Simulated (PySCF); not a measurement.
## Electronic structure of C3H11GeN (SMILES [H][Ge]([H])([H])[N](C)CC) in real space

Input

```
{"job": {"kind": "uv", "xc": "CAM-B3LYP", "basis": "def2-SVPD", "ip": false, "nstates": 15}, "charge": 0, "multiplicity": 1}
Ge    -0.050991     0.488794    -1.935607
N     -0.310489     0.589178    -0.120852
C      0.529780     1.461653     0.657911
C     -0.851821    -0.552140     0.584262
C      0.149218    -1.643806     0.950179
H      0.010677     1.760087     1.587792
H      1.505804     1.024942     0.956754
H      0.746923     2.385911     0.098722
H     -1.343120    -0.185254     1.506828
H     -1.658566    -0.990378    -0.028677
H     -0.345747    -2.466913     1.488955
H      0.622264    -2.066412     0.049108
H      0.951281    -1.258580     1.598764
H      1.237708    -0.265442    -2.359043
H      0.043085     1.935558    -2.454342
H     -1.270356    -0.251128    -2.514326
```

Run with:

```sh
OMP_NUM_THREADS=1 python probes_run.py task.json out
```

Geometry: PBE0-D3(BJ)/def2-SVP.

Computed with PySCF, CAM-B3LYP/def2-SVPD, SCF density, gas phase.

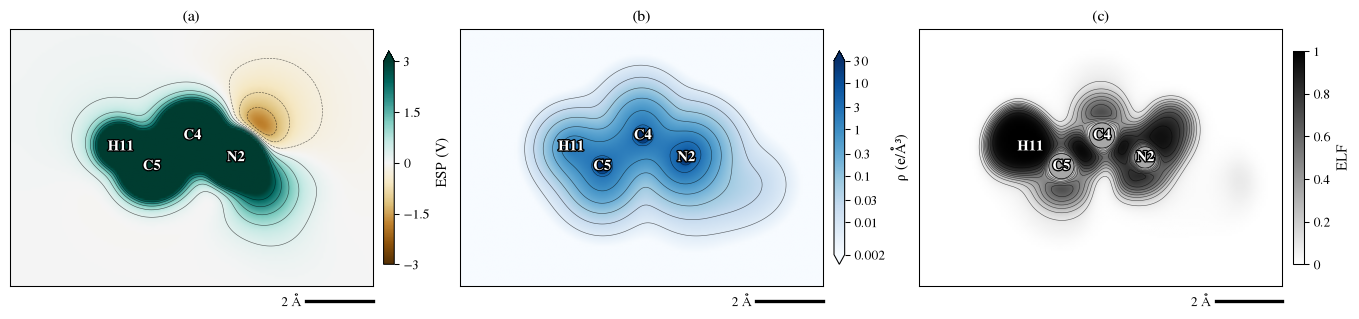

Figure 1. (a) molecular electrostatic potential; (b) total electron density; (c) ELF on the plane of atoms C4, C5 and H11. Grey discs cover the atomic cores in the ELF map.

Read the bonding off the picture.

Answer.
- The section cuts through N, C and H sites.
- C–N (1.45 Å): ρ is about 1.9 e/Å³ halfway; the ELF peaks at about 0.95 between the atoms (localised, covalent bonding).
- C–C (1.53 Å): ρ at the midpoint is about 1.7 e/Å³; the ELF peaks at about 0.95 between the atoms: localised, covalent bonding.
- C–H (1.10 Å): ρ is about 1.9 e/Å³ halfway; the ELF climbs to about 1 towards the hydrogen, as it does in any bond to H; an ordinary covalent bond to hydrogen.
- The ELF also peaks beside N2, away from the bonds: lone-pair regions.
- In this plane, outside the dense part of the molecule, the potential is most negative (−1.8 V) near N2.

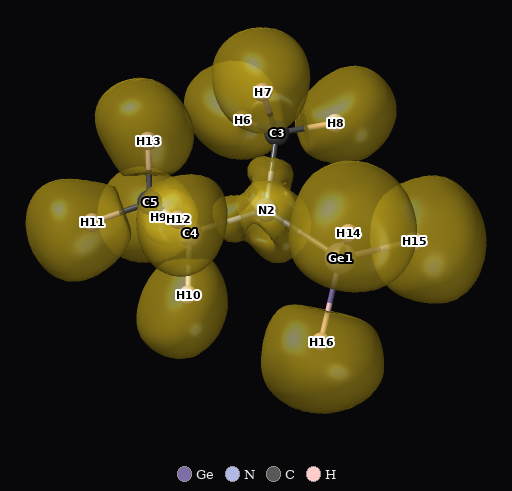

Figure 2. Isosurface of the electron localisation function at 0.75 (yellow), seen at a tilt. Core shells and regions of very low density are left out.

Where are the electrons localised?

Answer. The ELF exceeds this value in one region between bonded C–C atoms (shared pairs), eleven regions around hydrogen nuclei and one region on N in which the atom's valence shell and bonds are merged. Profiles from the grid: C–N (1.44 Å): the ELF peaks at about 0.95 between the atoms, as expected for localised, covalent bonding.

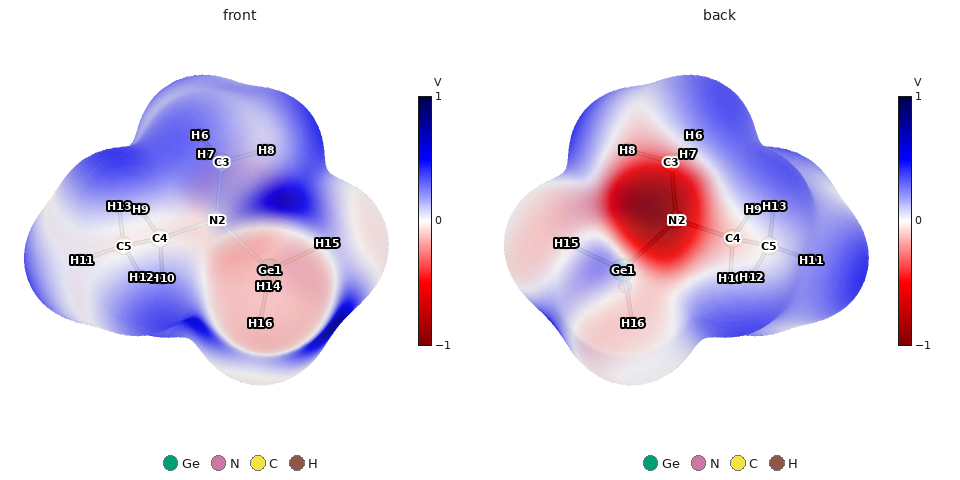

Figure 3. The molecular electrostatic potential painted on the density surface at 0.001 e/bohr³, seen from the front and from behind; the colour scale runs from red (negative) to blue (positive).

Describe the electrostatic potential map.

Answer. The most negative region (about −0.9 V, or −21 kcal/mol for a unit charge) lies over N2, the most positive (about +0.7 V, or +16 kcal/mol for a unit charge) over Ge1.

Time and hardware: the TDDFT CAM-B3LYP/def2-SVPD run behind this (16 atoms in its input) took 74 s of wall time on one thread of AMD EPYC, with a peak memory of 1 GiB. The host was shared with other jobs, which can slow a run.
